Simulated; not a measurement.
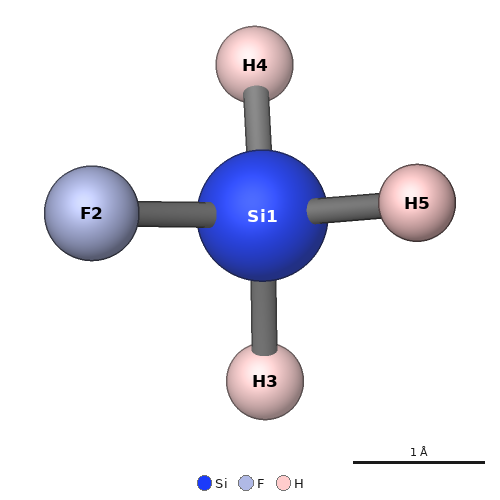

Computed geometry: PBE0-D4/def2-TZVP optimisation.

Which atoms are bonded, and how long are the bonds?

| bond | length (Å) |
| --- | --- |
| Si1–F2 | 1.600 |
| Si1–H3 | 1.482 |
| Si1–H4 | 1.482 |
| Si1–H5 | 1.482 |

The PBE0-D4/def2-TZVP relaxation behind this (5 atoms in its input) took 4.9 s of wall time on 4 threads of AMD EPYC. The host was shared with other jobs. The program was a development build.
